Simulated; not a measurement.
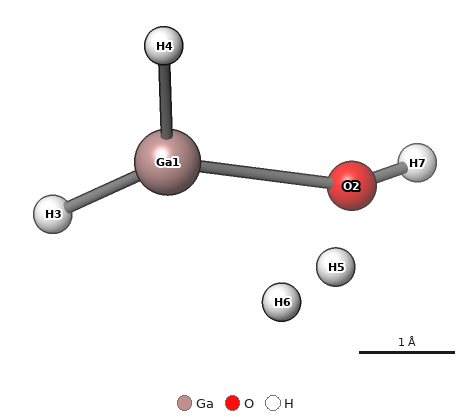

Figure 1. The structure as given in the input (ball-and-stick view, seen at a tilt; atoms are numbered from 1 in the order of the input). Sticks mark near contacts.

**GaH5O: geometry relaxation**

- system: GaH5O
- method: UKS PBE0-D4/def2-SVP

The input holds or restrains some coordinates. It belongs to a series of runs on one base structure; here: pulled along the bonds that form and break, towards end B. Figures and captions count atoms from 1; the log counts them from 0 in places.

Input file:
```yaml
crystal:
  periodic: [false, false, false]
  atoms:
    - { symbol: Ga, position_ang: [-0.239, -0.9025, 0.3168] }
    - { symbol: O, position_ang: [-0.2955, 1.1976, -0.3054] }
    - { symbol: H, position_ang: [-0.8132, -1.9049, -0.7285] }
    - { symbol: H, position_ang: [-0.3052, -1.0777, 1.863] }
    - { symbol: H, position_ang: [0.8853, 0.7062, -0.4046] }
    - { symbol: H, position_ang: [1.4878, -0.0641, -0.3058] }
    - { symbol: H, position_ang: [-0.7201, 2.0454, -0.4355] }
magnetization:
  spin_polarized: true
basis:
  gaussian: { orbitals: def2-SVP }
hamiltonian:
  xc: pbe0
  dispersion: d4
relax:
  f_tol: 0.15
  max_steps: 25
  restrain:
    - { distance: [0, 5], at: 1.53, k: 30.0 }
    - { distance: [4, 1], at: 0.97, k: 30.0 }
    - { distance: [0, 1], at: 3.18, k: 30.0 }
    - { distance: [4, 5], at: 1.92, k: 30.0 }
```

Machine: 2 threads of Arm Neoverse V1, 24 GiB of memory available, shared host.

Launch command:
```bash
dft run input.yaml --threads 2 --pin off --max-ram 3072MiB --backend cpu --events-out ev --progress --plain --runs-dir out
```

What the program printed:
```
The last accepted step is kept in [file] (removed where the run ends without a failure and the disk answers)
Engine: dft, aarch64-unknown-linux-gnu
Functional definition: PBE0
  parameter a = 0.25
  parameter kappa = 0.804
  parameter beta = 0.06672455060314922
  exchange = (1 - a)*pbe_x(kappa = kappa, mu = beta*pi^2/3) + a*exact_x
  correlation = pbe_c(beta = beta)
753 factors; integrals over basis functions are off by at most 3.5e-4 eV
mean field evaluation 1: about -54482.3727 eV, gradient 3.7e1 eV
mean field evaluation 2: about -54464.4813 eV, gradient 7.5e1 eV
mean field evaluation 4: about -54486.9890 eV, gradient 3.4e0 eV
mean field evaluation 8: about -54487.0117 eV, gradient 8.1e-3 eV
mean field -54487.01166632 eV, -2002.3607461143 hartree, gradient 6.0e-5 eV, S^2 0.000000; 0 other end points of the search recorded, 0 dependent functions left out
the calculation of the forces begins
reference -54487.01169491 eV, -2002.3607471649 hartree; 22, 22 occupied and 49, 49 virtual orbitals, 753 factors
relax step   1: F+E_penalty+E_count = -54487.09118251 eV  Δ(F+E_penalty+E_count) = +0.000e0 eV  max|allowed force component| = 2.037e0 eV/Å  E_restraint = 32.88197249 eV  max|allowed force component, restraints' pulls added| = 2.883e1 eV/Å  Δτ_max = 0.0000 Å  (24 SCF iters, accepted)
  distance Ga 0 - H 5 = 2.0180 Å
  distance H 4 - O 1 = 1.2828 Å
  distance Ga 0 - O 1 = 2.1911 Å
  distance H 4 - H 5 = 0.9829 Å
these checks for a lower state are left out or cut short: starts, cluster_reference, orbital_swaps, neighbouring_geometries, increment
753 factors; integrals over basis functions are off by at most 1.2e-3 eV
mean field evaluation 16: about -54486.9396 eV, gradient 8.5e-3 eV
mean field -54486.94003166 eV, -2002.3581135889 hartree, gradient 3.0e-5 eV, S^2 0.000000; 0 other end points of the search recorded, 0 dependent functions left out
[... from here on the field's lines of each further geometry are left out, up to the last ...]
relax step   2: F+E_penalty+E_count = -54487.01053277 eV  Δ(F+E_penalty+E_count) = +8.065e-2 eV  max|allowed force component| = 6.625e0 eV/Å  E_restraint = 15.37797829 eV  max|allowed force component, restraints' pulls added| = 1.966e1 eV/Å  Δτ_max = 0.1939 Å  (30 SCF iters, accepted)
relax step   3: F+E_penalty+E_count = -54487.37945466 eV  Δ(F+E_penalty+E_count) = -3.689e-1 eV  max|allowed force component| = 4.816e0 eV/Å  E_restraint = 5.13333344 eV  max|allowed force component, restraints' pulls added| = 1.033e1 eV/Å  Δτ_max = 0.1946 Å  (28 SCF iters, accepted)
relax step   4: F+E_penalty+E_count = -54487.18075085 eV  Δ(F+E_penalty+E_count) = +1.987e-1 eV  max|allowed force component| = 6.594e0 eV/Å  E_restraint = 0.60363220 eV  max|allowed force component, restraints' pulls added| = 4.268e0 eV/Å  Δτ_max = 0.1931 Å  (28 SCF iters, accepted)
relax step   5: F+E_penalty+E_count = -54487.32655819 eV  Δ(F+E_penalty+E_count) = -1.458e-1 eV  max|allowed force component| = 5.542e0 eV/Å  E_restraint = 0.51613511 eV  max|allowed force component, restraints' pulls added| = 3.449e0 eV/Å  Δτ_max = 0.0962 Å  (28 SCF iters, accepted)
relax step   6: F+E_penalty+E_count = -54487.74092496 eV  Δ(F+E_penalty+E_count) = -4.144e-1 eV  max|allowed force component| = 1.426e0 eV/Å  E_restraint = 0.21547477 eV  max|allowed force component, restraints' pulls added| = 2.483e0 eV/Å  Δτ_max = 0.2000 Å  (28 SCF iters, accepted)
relax step   7: F+E_penalty+E_count = -54488.02140755 eV  Δ(F+E_penalty+E_count) = -2.805e-1 eV  max|allowed force component| = 7.479e-1 eV/Å  E_restraint = 0.02182814 eV  max|allowed force component, restraints' pulls added| = 7.479e-1 eV/Å  Δτ_max = 0.2000 Å  (29 SCF iters, accepted)
relax step   8: F+E_penalty+E_count = -54488.07978594 eV  Δ(F+E_penalty+E_count) = -5.838e-2 eV  max|allowed force component| = 8.612e-1 eV/Å  E_restraint = 0.00751930 eV  max|allowed force component, restraints' pulls added| = 7.441e-1 eV/Å  Δτ_max = 0.1991 Å  (26 SCF iters, accepted)
relax step   9: F+E_penalty+E_count = -54488.11245240 eV  Δ(F+E_penalty+E_count) = -3.267e-2 eV  max|allowed force component| = 5.151e-1 eV/Å  E_restraint = 0.00878818 eV  max|allowed force component, restraints' pulls added| = 1.966e-1 eV/Å  Δτ_max = 0.2000 Å  (27 SCF iters, accepted)
relax step  10: F+E_penalty+E_count = -54488.11314895 eV  Δ(F+E_penalty+E_count) = -6.965e-4 eV  max|allowed force component| = 5.052e-1 eV/Å  E_restraint = 0.00819316 eV  max|allowed force component, restraints' pulls added| = 1.820e-1 eV/Å  Δτ_max = 0.0338 Å  (23 SCF iters, accepted)
the calculation of the forces begins
reference -54488.05322152 eV, -2002.3990225621 hartree; 22, 22 occupied and 49, 49 virtual orbitals, 754 factors
relax step  11: F+E_penalty+E_count = -54488.11398181 eV  Δ(F+E_penalty+E_count) = -8.329e-4 eV  max|allowed force component| = 4.861e-1 eV/Å  E_restraint = 0.00737694 eV  max|allowed force component, restraints' pulls added| = 1.507e-2 eV/Å  Δτ_max = 0.0327 Å  (24 SCF iters, accepted)
```

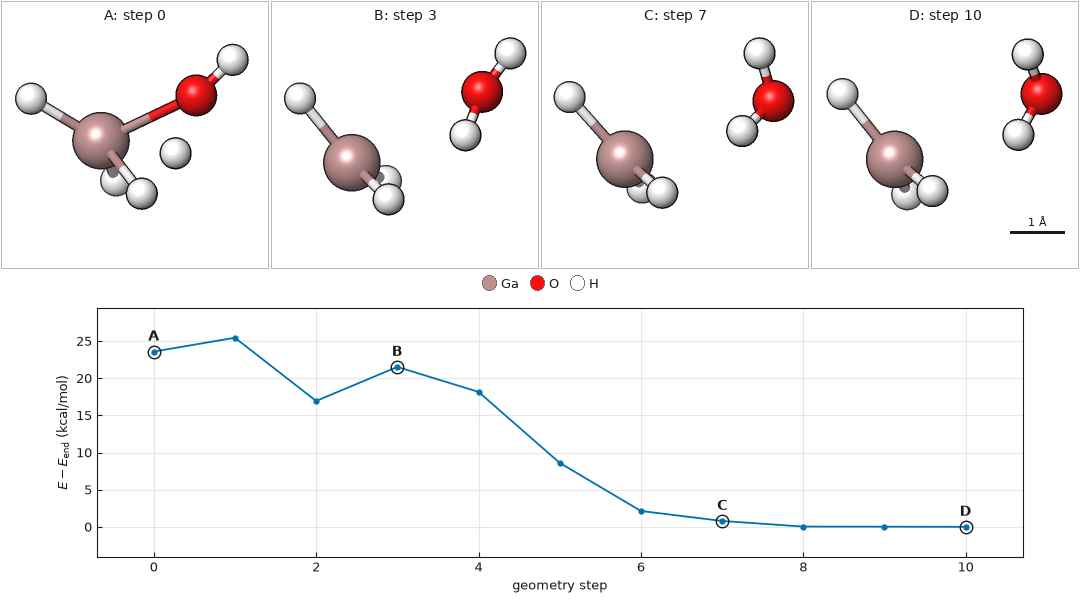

Figure 2. Frames of the restrained relaxation (ball-and-stick view, seen at a tilt) above the curves, on which the letters mark them (the first geometry is step 0 here and step 1 in the log).

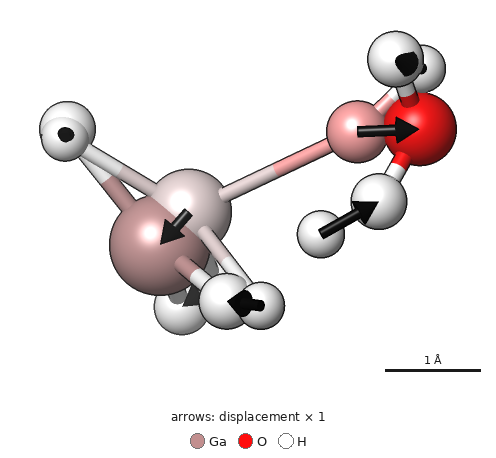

Figure 3. Start (faint) and end (solid) with the displacements as black arrows, at true length (ball-and-stick view, seen at a tilt). The two geometries are laid on each other by the best rigid fit. The largest move after the best rigid fit is that of H5, 0.71 Å. Largest moves by element: H 0.71 Å, O 0.66 Å, Ga 0.46 Å. Among the contacts that change: Ga1–O2 2.191 → 3.168 Å, Ga1–H6 2.018 → 1.547 Å, O2–H5 1.283 → 0.969 Å, Ga1–H3 1.558 → 1.567 Å. New bonds form: Ga1–H6 (2.02 → 1.55 Å), O2–H5 (1.28 → 0.97 Å). Bonds break: Ga1–O2 (2.19 → 3.17 Å). Among the angles that change: H3–Ga1–H6 112.1° → 119.6°, H4–Ga1–H6 112.9° → 118.6°, H3–Ga1–H4 125.3° → 121.7°. Over 10 geometry steps the energy falls by 23.6 kcal/mol. Largest force component: 2 eV/Å at the start, 0.49 eV/Å at the end. (Atoms are counted from 1 in the order of the input.)

```
  distance Ga 0 - H 5 = 1.5475 Å
  distance H 4 - O 1 = 0.9695 Å
  distance Ga 0 - O 1 = 3.1675 Å
  distance H 4 - H 5 = 1.9255 Å
754 factors; integrals over basis functions are off by at most 8.8e-4 eV
mean field -54488.05319387 eV, -2002.3990215458 hartree, gradient 3.4e-5 eV, S^2 0.000000; 1 other end points of the search recorded, 0 dependent functions left out
the calculation of the forces begins
reference -54488.05322152 eV, -2002.3990225621 hartree; 22, 22 occupied and 49, 49 virtual orbitals, 754 factors
Total energy: -54488.11400947 eV, -2002.4012564777 hartree
Atom 0 at     0.028401    -1.273849     0.360268 Å, force    -0.473468     0.065295     0.016733 eV/Å
Atom 1 at    -0.333177     1.662697    -0.770780 Å, force     0.058136    -0.344234     0.149595 eV/Å
Atom 2 at    -0.631296    -2.283501    -0.639545 Å, force     0.005392    -0.002907     0.003276 eV/Å
Atom 3 at    -0.496817    -1.104355     1.830215 Å, force     0.003023     0.004117    -0.004856 eV/Å
Atom 4 at     0.527264     1.220906    -0.704713 Å, force    -0.075220     0.148568    -0.059751 eV/Å
Atom 5 at     1.259377    -0.449127    -0.086088 Å, force     0.486128     0.133965    -0.098443 eV/Å
Atom 6 at    -0.353651     2.227230     0.010643 Å, force    -0.003990    -0.004804    -0.006554 eV/Å
Dipole moment:     0.241413     0.095385     0.263776 e Å
```

Trajectory as extended XYZ (Å, eV, eV/Å), 11 frames, from step=1 to step=11:
```
7
Properties=species:S:1:pos:R:3:forces:R:3 step=1 energy=-54487.09118
Ga   -0.2390   -0.9025    0.3168    0.5221   1.8634  -0.6453
O    -0.2955    1.1976   -0.3054    0.8563  -2.0374   0.3565
H    -0.8132   -1.9049   -0.7285    0.0612   0.1211  -0.2027
H    -0.3052   -1.0777    1.8630    0.1294   0.1734   0.0705
H     0.8853    0.7062   -0.4046   -0.8991   0.4474   0.0712
H     1.4878   -0.0641   -0.3058   -0.4433  -0.7164   0.3148
H    -0.7201    2.0454   -0.4355   -0.2264   0.1484   0.0349
7
Properties=species:S:1:pos:R:3:forces:R:3 step=2 energy=-54487.01053
Ga   -0.1291   -1.0298    0.3327    1.2790   1.6682  -0.7130
O    -0.2652    1.3271   -0.3537    3.5944  -6.6251   0.9122
H    -0.8131   -1.9084   -0.7333   -0.1315  -0.0851  -0.2600
H    -0.3029   -1.0782    1.8677    0.0065   0.0785   0.2224
H     0.7612    0.8491   -0.4201   -2.2812   1.8959  -0.0272
H     1.4863   -0.2498   -0.2502   -1.2768  -0.5297   0.4476
H    -0.7371    2.0899   -0.4431   -1.1903   3.5972  -0.5821
7
Properties=species:S:1:pos:R:3:forces:R:3 step=3 energy=-54487.37946
Ga   -0.0122   -1.1738    0.3530    1.0754   1.5435  -0.6166
O    -0.2250    1.4124   -0.3941    0.5989  -4.8156   0.8591
H    -0.8165   -1.9120   -0.7372   -0.1664  -0.2463  -0.1545
H    -0.3038   -1.0785    1.8722   -0.0305  -0.1043   0.2016
H     0.6675    1.0172   -0.4493   -0.1198   1.5428  -0.2833
H     1.4443   -0.4165   -0.1910   -0.9038  -0.7031   0.4306
H    -0.7542    2.1512   -0.4535   -0.4538   2.7829  -0.4368
7
Properties=species:S:1:pos:R:3:forces:R:3 step=4 energy=-54487.18075
Ga    0.1004   -1.3283    0.3805   -0.6694   1.1812  -0.2573
O    -0.2459    1.5204   -0.4417    2.5824  -6.5941   0.4568
H    -0.8199   -1.9285   -0.7402    0.0763  -0.3214   0.1639
H    -0.3023   -1.0903    1.8796    0.0739  -0.3559   0.0179
H     0.6700    1.1601   -0.4877   -1.1219   1.9410  -0.0988
H     1.3748   -0.5665   -0.1294    0.4476  -0.1192  -0.0272
H    -0.7770    2.2331   -0.4611   -1.3889   4.2684  -0.2552
7
Properties=species:S:1:pos:R:3:forces:R:3 step=5 energy=-54487.32656
Ga    0.0964   -1.3249    0.3854   -0.6404   1.1235  -0.3386
O    -0.2456    1.5087   -0.5372    1.8304  -5.5418  -1.2579
H    -0.8182   -1.9308   -0.7348    0.0634  -0.3264   0.1585
H    -0.3087   -1.0950    1.8815    0.0503  -0.3152   0.0710
H     0.6805    1.1766   -0.4831   -1.1280   1.8559   0.3638
H     1.3681   -0.5616   -0.1203    0.4851  -0.1215  -0.0160
H    -0.7725    2.2270   -0.3914   -0.6608   3.3255   1.0191
7
Properties=species:S:1:pos:R:3:forces:R:3 step=6 energy=-54487.74092
Ga    0.0846   -1.2954    0.3900   -0.6442   0.7418  -0.4193
O    -0.2003    1.5431   -0.7290   -0.5376  -1.0267  -1.2783
H    -0.8279   -1.9386   -0.7253    0.1408  -0.1935   0.2495
H    -0.3265   -1.1098    1.8939    0.0208  -0.1969   0.0170
H     0.6840    1.2006   -0.4883   -0.9056   1.1343   0.8433
H     1.3657   -0.5496   -0.0973    0.5002  -0.1005  -0.0015
H    -0.7795    2.1496   -0.2440    1.4256  -0.3585   0.5894
7
Properties=species:S:1:pos:R:3:forces:R:3 step=7 energy=-54488.02141
Ga    0.0770   -1.2445    0.3515   -0.6189   0.2079  -0.0454
O    -0.1796    1.6556   -0.8443   -0.4105  -0.2462   0.2363
H    -0.8152   -2.0068   -0.6905    0.1295  -0.0678   0.0728
H    -0.3610   -1.0596    1.8515   -0.0219  -0.0663  -0.0118
H     0.5784    1.1522   -0.4981   -0.2830   0.5135   0.1994
H     1.3899   -0.5353   -0.0658    0.4569   0.0655  -0.1411
H    -0.6895    2.0384   -0.1043    0.7479  -0.4066  -0.3102
7
Properties=species:S:1:pos:R:3:forces:R:3 step=8 energy=-54488.07979
Ga    0.0285   -1.2733    0.3606   -0.4080   0.1299  -0.0585
O    -0.2262    1.6391   -0.8578    0.0673  -0.1054   0.8612
H    -0.7427   -2.1872   -0.6478    0.0098  -0.0463   0.0136
H    -0.3998   -1.1363    1.8651   -0.0411   0.0021   0.0096
H     0.6213    1.2953   -0.5258   -0.1583   0.0717  -0.3235
H     1.2647   -0.4714   -0.1118    0.5100   0.0658  -0.0697
H    -0.5456    2.1337   -0.0825    0.0204  -0.1178  -0.4328
7
Properties=species:S:1:pos:R:3:forces:R:3 step=9 energy=-54488.11245
Ga    0.0392   -1.2802    0.3632   -0.5151   0.0812  -0.0205
O    -0.3202    1.6494   -0.7785   -0.0027  -0.2354   0.2465
H    -0.6568   -2.2657   -0.6360    0.0267  -0.0172  -0.0123
H    -0.4823   -1.1301    1.8356    0.0300   0.0221   0.0212
H     0.5468    1.2325   -0.6595   -0.0801   0.1758  -0.0315
H     1.2697   -0.4612   -0.0965    0.4801   0.1156  -0.0742
H    -0.3963    2.2553   -0.0282    0.0611  -0.1421  -0.1291
7
Properties=species:S:1:pos:R:3:forces:R:3 step=10 energy=-54488.11315
Ga    0.0362   -1.2760    0.3651   -0.5052   0.0795  -0.0247
O    -0.3236    1.6540   -0.7773   -0.0617  -0.3104   0.0995
H    -0.6487   -2.2660   -0.6371    0.0219  -0.0185  -0.0117
H    -0.4897   -1.1255    1.8352    0.0223   0.0196   0.0272
H     0.5414    1.2303   -0.6871    0.0061   0.1193  -0.0287
H     1.2634   -0.4501   -0.0896    0.4882   0.1160  -0.0771
H    -0.3788    2.2334   -0.0093    0.0283  -0.0054   0.0154
7
Properties=species:S:1:pos:R:3:forces:R:3 step=11 energy=-54488.11398
Ga    0.0284   -1.2738    0.3603   -0.4735   0.0653   0.0167
O    -0.3332    1.6627   -0.7708    0.0581  -0.3442   0.1496
H    -0.6313   -2.2835   -0.6395    0.0054  -0.0029   0.0033
H    -0.4968   -1.1044    1.8302    0.0030   0.0041  -0.0049
H     0.5273    1.2209   -0.7047   -0.0752   0.1486  -0.0598
H     1.2594   -0.4491   -0.0861    0.4861   0.1340  -0.0984
H    -0.3537    2.2272    0.0106   -0.0040  -0.0048  -0.0066
```

Summary:

- outcome: converged under the restraints of the input
- total energy: −54488.1140 eV
- mean-field energy: −54488.0532 eV
- largest force (length of the vector) at the end, held atoms and coordinates included: 0.514 eV/Å
- wall time: 19 s (CPU time 37 s)
- peak memory: 0.18 GiB
